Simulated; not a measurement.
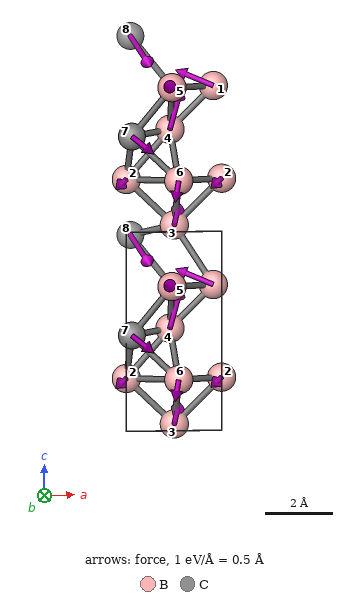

Starting geometry of solid B3C (a generated structure, set up in P1) (coarse preliminary run) with the computed forces as purple arrows. The picture is a ball-and-stick view of the cell of the calculation, repeated 1 × 1 × 2 with one cell outlined, seen along the b axis.

The calculation used DFT PBE, scalar-relativistic, plane waves, PAW.

Input file:
```yaml
crystal:
  lattice:
    - [-2.8539437316, -0.0200376197, 0.0188746812]
    - [0.0188746812, 0.0367902081, -2.9109199618]
    - [-0.0400752395, -5.9627337429, 0.0735804162]
  atoms:
    - { symbol: B, position: [0.9126297409, 0.4799541141, 0.7324922344] }
    - { symbol: B, position: [0.9995698981, 0.4613175751, 0.2662008214] }
    - { symbol: B, position: [0.5030876964, 0.5430417079, 1.0349749047] }
    - { symbol: B, position: [0.4570694603, 0.4414250587, 0.5158616448] }
    - { symbol: B, position: [0.4788718183, 0.0035828784, 0.7248441294] }
    - { symbol: B, position: [0.5495247664, 0.0752647888, 0.2566042744] }
    - { symbol: C, position: [1.057354744, 0.100931153, 0.4816428916] }
    - { symbol: C, position: [0.0418918755, -0.105517276, -0.0126209008] }
basis:
  ecutwfc: 420
kpoints:
  mp_grid: { grid: [8, 8, 4] }
hamiltonian:
  xc: pbe
scf:
  occupations: { method: gaussian, width: 0.2 }
  lower_state_search: "off"
output:
  forces: true
  stress: true
  eigenvalues: true
relax:
  adjacent_minimum: "off"
  f_tol: 0.025
  max_steps: 60
  cell: { stress_tol: 0.25 }
```

Run as
```bash
dft run input.yaml --threads 1 --pin off --max-ram 2560MiB --backend cpu --events-out ev --progress --plain --runs-dir out
```

### What follows when this structure is relaxed?

It isn't relaxed: the largest force vector, on C8, is 4.17 eV/Å. The final displacements follow the starting forces only in part (cosine between the two patterns 0.56). Over 24 accepted moves (27 points after the start) the energy falls by 1402 meV per atom. Largest force component: 3.5 eV/Å at the start, 0.007 eV/Å at the end. Pressure: 8.43 GPa at the start and −0.02 GPa at the end. The line search rejected the trial step at point 15 of the run, counted from 0. The SCF was repeated twice at an unchanged geometry on a basis and grid sized afresh for the cell, which shifted the energy by 6.8 meV per atom at most. The largest move relative to the cell is that of B1, 1.22 Å along [−3 1 2]. Largest moves by element: B 1.22 Å, C 0.87 Å. The volume changes by +15.4 %, with a 2.854 → 3.106 Å (+8.8 %), b 2.911 → 2.871 Å (−1.4 %), c 5.963 → 6.409 Å (+7.5 %), α 91.4° → 90.9°, β 89.2° → 89.9°, γ 90.8° → 89.0°. Some distances before and after: B1–B6 3.506 → 1.860 Å, B1–B4 2.009 → 3.598 Å, B5–C7 3.198 → 1.734 Å, B2–B3 3.313 → 1.884 Å. Among the angles between lasting bonds that change: B4–B5–C7 69.6° → 139.3°, B5–B4–C7 128.2° → 59.7°, B2–B3–B6 72.3° → 135.0°. The space group stays P1 (No. 1). Cost: 6.4 min on 1 thread of Arm Neoverse V2, on a shared host, peak memory 0.47 GiB.
